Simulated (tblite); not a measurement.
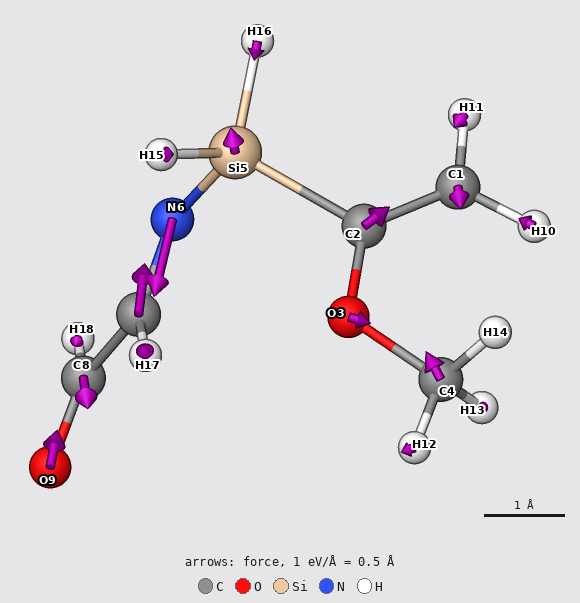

Starting geometry of C$_{5}$H$_{9}$NO$_{2}$Si with the computed forces as purple arrows. A ball-and-stick model, seen at a tilt.

Computed with GFN2-xTB geometry optimisation, gas phase (tblite). 

### Is this structure relaxed? If not, where do the atoms go?

It isn't relaxed: the largest force vector, on the N atom, is 2.29 eV/Å. The final displacements have little in common with the starting forces (cosine between the two patterns 0.21). The atom that moves furthest after the best rigid fit is an H atom (0.99 Å). Largest moves by element: H 0.99 Å, N 0.44 Å, O 0.36 Å, C 0.33 Å, Si 0.13 Å. Among the contacts that change: C–N 1.294 → 1.255 Å, N–Si 1.753 → 1.720 Å, C–O 1.439 → 1.408 Å, H–Si 1.484 → 1.458 Å. Among the angles between lasting bonds that change: Si–N–C 114.7° → 135.3°, N–Si–H 107.7° → 118.7°, C–Si–N 108.1° → 100.2°. Among other motions, groups turn about N–Si by about 30°. The energy falls by 33.3 kJ/mol in 102 geometry steps. Cost: 0.64 s on 1 thread of Arm Neoverse V2, on a shared host.
